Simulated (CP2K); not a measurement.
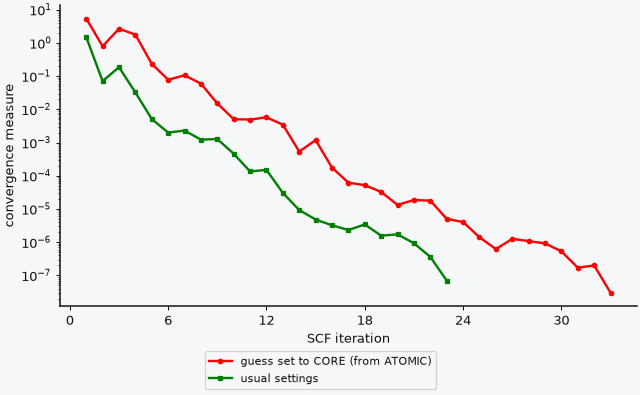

Two SCF runs that differ in one setting.
- system: [AlClH3]- (SMILES [H][Al-]([H])([H])[Cl]) (charge −1)
- method: RKS PBE, ccGRB-D in CP2K 2026.2

**How did each SCF end?**

“usual settings” converged in 23 iterations. “guess set to CORE (from ATOMIC)” converged in 33 iterations. A core-Hamiltonian guess ignores the electrons' repulsion and starts much further from the solution. Both end at the same energy within 1 meV.
